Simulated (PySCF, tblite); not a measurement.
# BH₅O₃Ti, a small molecule taken as a stand-in for a surface group (titanium hydroxide): NMR shifts, core binding energies and electronic excitations

Wanted: the NMR shifts, core binding energies and electronic excitations for `[BH2][Ti]([OH])([OH])[OH]`.

Programs: tblite 0.8.0 and PySCF 2.14.0. All values are calculated, for the isolated system unless a continuum is named. Atoms count from 0, parts from 1.

### Step 1. The system as given

10 atoms, charge 0, multiplicity 1; geometry: distance geometry start.

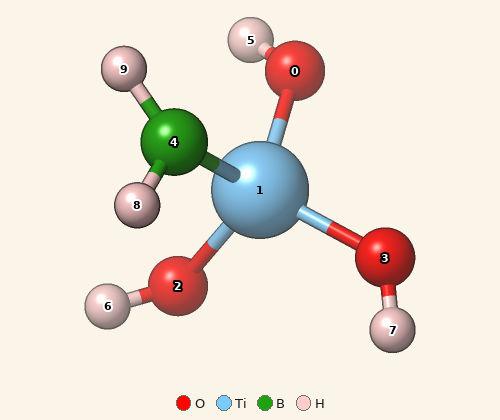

The starting geometry (oxygen red, titanium blue, boron green, hydrogen pink), atoms numbered.

### Step 2. Geometry optimisation with GFN2-xTB

The job: settings as JSON, then the geometry in Å.

```
{"job": {"kind": "relax", "xc": "GFN2-xTB", "basis": "xTB"}, "charge": 0, "multiplicity": 1}
O     -1.127412     0.926276     0.724366
Ti    -0.005228    -0.358098    -0.250085
O      0.472841    -1.807552     0.968554
O     -0.983736    -1.075483    -1.760686
B      1.729806     0.575081    -0.911381
H     -1.013710     1.178572     1.634916
H      1.376838    -2.035731     1.240216
H     -0.872921    -1.954308    -2.137049
H      2.571808    -0.092762    -1.369913
H      2.117754     1.467747    -0.281774
```

With the program's defaults for keys left out, this is: GFN2-xTB geometry optimisation, gas phase.

Command:

```
$ OMP_NUM_THREADS=1 python cluster_run.py task.json out
```

One launch serves the whole session: the jobs run in the order shown.

Log:

```text
step      E/eV     max force
  0    -479.29273    3.350
  1    -479.59597    2.508
  2    -480.13723    1.312
  3    -480.23474    0.921
  4    -480.28899    0.861
  5    -480.32611    0.663
  6    -480.35096    0.455
  7    -480.35939    0.254
  8    -480.36333    0.148
  9    -480.36612    0.141
 10    -480.36929    0.266
 11    -480.37364    0.348
 12    -480.37909    0.324
 13    -480.38322    0.175
 14    -480.38536    0.127
 15    -480.38707    0.109
 16    -480.38919    0.155
 17    -480.39146    0.145
 18    -480.39353    0.136
 19    -480.39536    0.154
 20    -480.39763    0.183
 21    -480.40169    0.296
 22    -480.41167    0.483
 23    -480.42314    0.580
 24    -480.42529    0.714
 25    -480.43865    0.201
 26    -480.44057    0.134
 27    -480.44186    0.178
 28    -480.44295    0.172
 29    -480.44574    0.181
 30    -480.44853    0.171
 31    -480.45000    0.065
 32    -480.45016    0.238
 33    -480.45116    0.083
 34    -480.45178    0.069
 35    -480.45296    0.066
 36    -480.45340    0.080
 37    -480.45372    0.056
 38    -480.45400    0.038
 39    -480.45416    0.038
 40    -480.45437    0.065
 41    -480.45457    0.034
 42    -480.45480    0.087
 43    -480.45505    0.077
 44    -480.45540    0.039
 45    -480.45550    0.025
 46    -480.45557    0.033
 47    -480.45569    0.045
 48    -480.45588    0.057
 49    -480.45622    0.066
 50    -480.45659    0.063
 51    -480.45684    0.037
 52    -480.45693    0.018
 53    -480.45696    0.017
 54    -480.45702    0.021
 55    -480.45717    0.036
 56    -480.45749    0.059
 57    -480.45800    0.074
 58    -480.45850    0.058
 59    -480.45868    0.115
 60    -480.45871    0.075
 61    -480.45886    0.015
 62    -480.45887    0.022
 63    -480.45893    0.041
 64    -480.45903    0.048
 65    -480.45917    0.036
 66    -480.45929    0.015
 67    -480.45935    0.015
 68    -480.45937    0.038
 69    -480.45940    0.017
 70    -480.45943    0.018
 71    -480.45963    0.061
 72    -480.45979    0.084
 73    -480.45998    0.091
 74    -480.46016    0.083
 75    -480.46040    0.068
 76    -480.46068    0.070
 77    -480.46099    0.054
 78    -480.46096    0.178
 79    -480.46138    0.049
 80    -480.46151    0.026
 81    -480.46163    0.069
 82    -480.46169    0.020
 83    -480.46172    0.014
 84    -480.46174    0.009
 85    -480.46174    0.006
```

Step by step:

```csv
step,energy from step 0 (eV),largest force (eV/Å)
0,0.0000,3.3495
3,-0.9420,0.9211
6,-1.0582,0.4557
9,-1.0734,0.1413
12,-1.0864,0.3243
15,-1.0943,0.1092
18,-1.1008,0.1356
21,-1.1090,0.2967
24,-1.1326,0.7136
27,-1.1491,0.1779
30,-1.1558,0.1712
33,-1.1584,0.0834
36,-1.1607,0.0796
39,-1.1614,0.0383
42,-1.1621,0.0867
45,-1.1628,0.0244
48,-1.1631,0.0562
51,-1.1641,0.0373
54,-1.1643,0.0207
57,-1.1653,0.0736
60,-1.1660,0.0754
63,-1.1662,0.0407
66,-1.1666,0.0145
69,-1.1667,0.0175
72,-1.1671,0.0834
75,-1.1677,0.0684
78,-1.1682,0.1781
81,-1.1689,0.0689
84,-1.1690,0.0089
85,-1.1690,0.0062
```

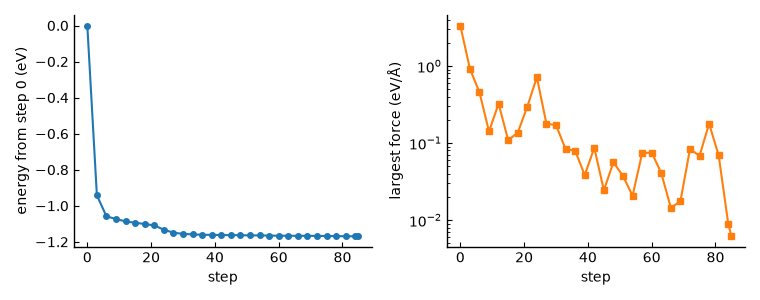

Energy and force, step by step.

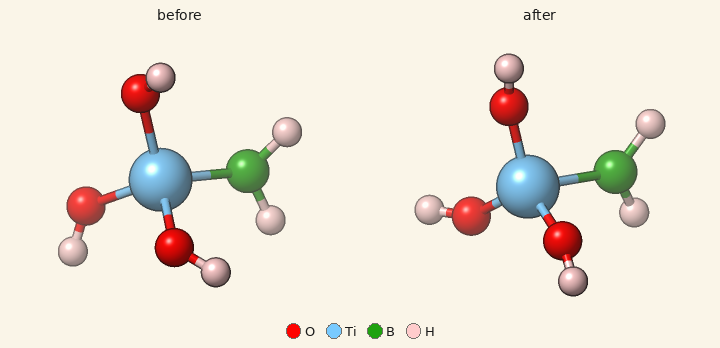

The geometry before (left) and after (right).

Close pairs (by a distance rule), those that changed most:

```csv
bond,before (Å),after (Å),change (Å)
O0–Ti1,1.964,1.723,-0.242
Ti1–O2,1.953,1.721,-0.233
Ti1–O3,1.938,1.729,-0.209
Ti1–B4,2.078,2.146,+0.068
B4–H9,1.159,1.184,+0.025
B4–H8,1.168,1.183,+0.015
O2–H6,0.971,0.960,-0.011
O0–H5,0.952,0.960,+0.009
```

### Step 3. Relaxing the molecule at PBE0-D3(BJ)/def2-SVP

The job: settings as JSON, then the geometry in Å.

```
{"job": {"xc": "PBE0", "basis": "def2-SVP", "d3": "d3bj", "grid": 2, "kind": "geom", "shake": 0.01}, "charge": 0, "multiplicity": 1}
O     -1.366195     0.953263     0.795579
Ti    -0.392724    -0.277275     0.155352
O      0.399887    -1.293132     1.276907
O     -0.976223    -0.926002    -1.319529
B      1.325908     0.787159    -0.576733
H     -1.760385     1.559508     1.462667
H      0.818566    -2.074064     1.685913
H     -1.719494    -0.970807    -1.949448
H      2.090190     0.332012    -1.321199
H      1.622023     1.883756    -0.208035
```

Log:

```text
step   0  E = -1102.29939752  max force = 0.053893
step   1  E = -1102.30906372  max force = 0.027600
step   2  E = -1102.31346966  max force = 0.003030
step   3  E = -1102.31369575  max force = 0.002454
step   4  E = -1102.31393115  max force = 0.003572
step   5  E = -1102.31440361  max force = 0.004329
step   6  E = -1102.31463757  max force = 0.002924
step   7  E = -1102.31480434  max force = 0.000930
step   8  E = -1102.31485578  max force = 0.001053
step   9  E = -1102.31488394  max force = 0.000968
step  10  E = -1102.31490319  max force = 0.000760
step  11  E = -1102.31491950  max force = 0.000739
step  12  E = -1102.31493743  max force = 0.000876
step  13  E = -1102.31495145  max force = 0.000752
step  14  E = -1102.31496142  max force = 0.000441
optimisation converged
```

It took 70 s on 1 thread of Intel Xeon 6975P-C, shared host; peak memory 0.59 GiB.

Step by step:

```csv
step,energy from step 0 (eV),largest force component (eV/Å)
0,0.0000,2.7713
1,-0.2630,1.4192
2,-0.3829,0.1558
3,-0.3891,0.1262
4,-0.3955,0.1837
5,-0.4083,0.2226
6,-0.4147,0.1504
7,-0.4192,0.0478
8,-0.4206,0.0541
9,-0.4214,0.0498
10,-0.4219,0.0391
11,-0.4224,0.0380
12,-0.4229,0.0450
13,-0.4232,0.0387
14,-0.4235,0.0227
```

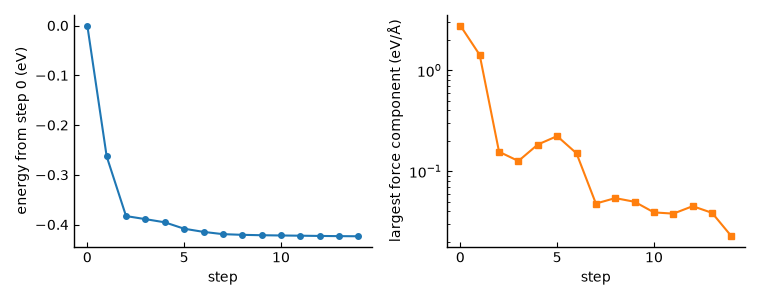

Energy and largest force along the relaxation.

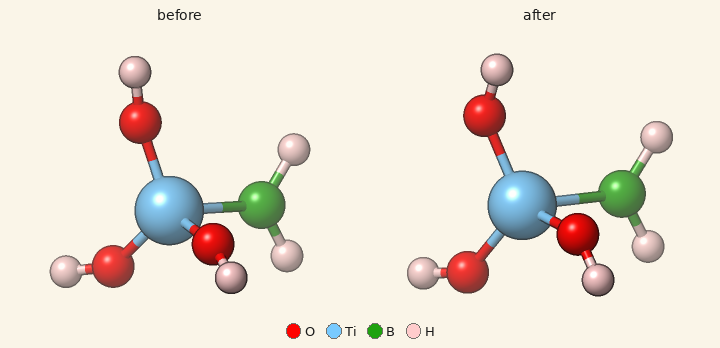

The geometry before (left) and after (right).

Distances of close pairs at the start and the end, largest changes first:

```csv
bond,before (Å),after (Å),change (Å)
O0–Ti1,1.695,1.777,+0.083
Ti1–B4,2.150,2.229,+0.079
Ti1–O2,1.708,1.784,+0.076
Ti1–O3,1.714,1.778,+0.064
B4–H8,1.160,1.214,+0.054
O0–H5,0.984,0.961,-0.023
B4–H9,1.194,1.214,+0.020
O3–H7,0.975,0.961,-0.015
```

The end geometry stands in the next job.

```csv
at the end point,value
point group (found at 0.08 Å tolerance),C1
"rotational constants (GHz, main isotopes)","3.385, 3.179, 2.837"
dipole moment (D),1.51
```

### Step 4. NMR shieldings: PBE0/pcSseg-2

The job: settings as JSON, then the geometry in Å.

```
{"job": {"kind": "nmr", "xc": "PBE0", "basis": "pcSseg-2"}, "charge": 0, "multiplicity": 1}
O     -1.625939     0.941226     0.732040
Ti    -0.493025    -0.286480     0.125781
O      0.481733    -1.179880     1.323657
O     -1.002616    -1.149484    -1.342543
B      1.315342     0.869656    -0.474308
H     -1.695954     1.507783     1.504568
H      1.041425    -1.961207     1.311183
H     -1.713903    -1.085849    -1.984992
H      2.107808     0.414321    -1.273652
H      1.626574     1.904350     0.079653
```

Level: GIAO PBE0/pcSseg-2 NMR shielding, non-relativistic, gas phase.

Log:

```text
coarse grid: 40536 points
cycle   1  E = -1102.3441950103  dE =  2.103e-01  |g| = 1.516e+00  |ddm| = 2.435e+00
cycle   2  E = -1096.3880040999  dE =  5.956e+00  |g| = 6.818e+00  |ddm| = 2.243e+00
cycle   3  E = -1102.5648455326  dE = -6.177e+00  |g| = 9.888e-01  |ddm| = 1.800e+00
cycle   4  E = -1102.7155091896  dE = -1.507e-01  |g| = 4.037e-01  |ddm| = 7.995e-01
cycle   5  E = -1102.7462483083  dE = -3.074e-02  |g| = 6.625e-02  |ddm| = 2.292e-01
cycle   6  E = -1102.7474136639  dE = -1.165e-03  |g| = 1.228e-02  |ddm| = 5.625e-02
cycle   7  E = -1102.7474357588  dE = -2.209e-05  |g| = 5.906e-03  |ddm| = 8.282e-03
cycle   8  E = -1102.7474420396  dE = -6.281e-06  |g| = 2.324e-03  |ddm| = 3.474e-03
final grid: 84952 points
cycle   9  E = -1102.7474424024  dE =  2.664e-06  |g| = 4.615e-03  |ddm| = 3.696e-03
cycle  10  E = -1102.7474298052  dE =  1.260e-05  |g| = 9.493e-03  |ddm| = 5.555e-03
cycle  11  E = -1102.7474463215  dE = -1.652e-05  |g| = 3.047e-04  |ddm| = 3.717e-03
cycle  12  E = -1102.7474463414  dE = -1.988e-08  |g| = 1.207e-04  |ddm| = 2.105e-04
cycle  13  E = -1102.7474463439  dE = -2.499e-09  |g| = 3.405e-05  |ddm| = 6.894e-05
cycle  14  E = -1102.7474463442  dE = -2.369e-10  |g| = 1.054e-05  |ddm| = 2.123e-05
converged SCF energy = -1102.7474463442

GIAO shielding tensors (ppm)
atom      isotropic    diamagn.    paramagn.     s11        s22        s33       span
  0 O        9.043     394.524    -385.481   -330.409     38.969    318.568    648.976
  1 Ti    -577.687    1607.440   -2185.127   -949.944   -623.802   -159.315    790.629
  2 O       -5.571     394.549    -400.120   -387.397     63.835    306.848    694.245
  3 O       10.361     394.526    -384.166   -334.931     45.397    320.616    655.548
  4 B      -43.712     190.313    -234.025   -193.495    -57.289    119.649    313.144
  5 H       24.118      31.654      -7.536     18.850     24.213     29.290     10.440
  6 H       23.785      31.452      -7.667     18.137     24.274     28.943     10.805
  7 H       24.342      31.394      -7.052     18.846     24.118     30.063     11.217
  8 H       19.889      28.432      -8.543      2.603     26.760     30.304     27.701
  9 H       19.868      28.576      -8.708      2.475     27.008     30.120     27.645
```

Wall time 34 s (1 thread of Intel Xeon 6975P-C, shared host); peak memory 1.2 GiB.

The references, computed at this level on geometries of the same kind, shield at (ppm): $^{1}$H TMS 31.25, $^{17}$O H2O 328.2, $^{11}$B BF3·OEt2 99.1. Their shielding less the atom's gives the shift. The references are single molecules in the gas phase, so shifts against H2O, NH3, PH3, H3PO4 or CFCl3 are not on the usual liquid scales and can be off by tens of ppm.

```csv
atoms,environment,σ (ppm),δ (ppm)
H9,hydrogen on a boron bonded to Ti,19.87,11.38
H8,hydrogen on a boron bonded to Ti,19.89,11.36
H6,hydrogen on an oxygen bonded to Ti,23.78,7.46
H5,hydrogen on an oxygen bonded to Ti,24.12,7.13
H7,hydrogen on an oxygen bonded to Ti,24.34,6.90
O2,"oxygen bonded to Ti, H",-5.6,333.7
O0,"oxygen bonded to Ti, H",9.0,319.1
O3,"oxygen bonded to Ti, H",10.4,317.8
Ti1,"Ti bonded to B, 3 O",-578,–
B4,"boron bonded to Ti, 2 H",-43.7,142.8
```

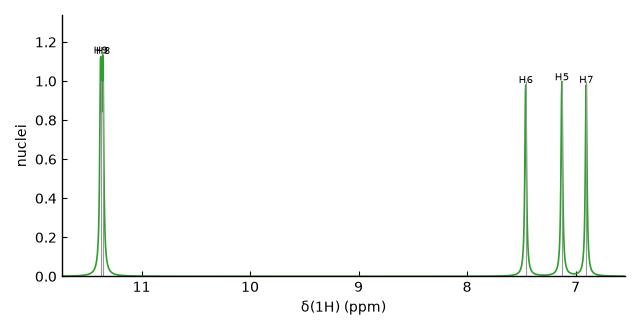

$^{1}$H lines at the computed shifts, without couplings. Lines are broadened to a width of 0.02 ppm (Lorentzian).

The run also stored atomic charges by several schemes (e):

```csv
atoms,Mulliken,IAO,Hirshfeld,ESP fit
O0,-0.64,-0.75,-0.35,-0.80
Ti1,1.29,1.38,0.61,1.23
O2,-0.63,-0.73,-0.34,-0.77
O3,-0.65,-0.75,-0.35,-0.85
B4,0.02,-0.32,0.02,-0.05
```

Hirshfeld charges:

```csv
atom,value (e)
O0,-0.35
Ti1,0.61
O2,-0.34
O3,-0.35
B4,0.02
H5,0.18
H6,0.18
H7,0.18
H8,-0.06
H9,-0.06
```

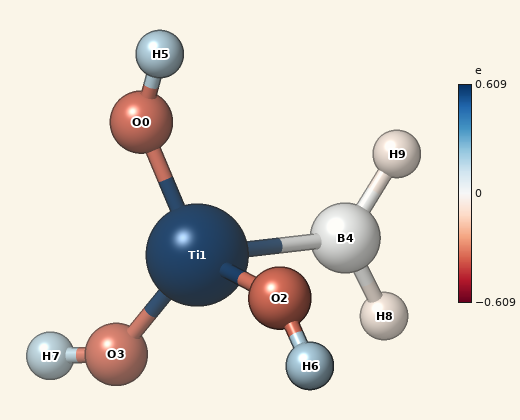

Hirshfeld charges, as colours on the atoms.

Mayer bond orders: O0–Ti1 0.95, Ti1–O2 0.94, Ti1–O3 0.95, Ti1–B4 1.02.

[end of part 1 of 2]
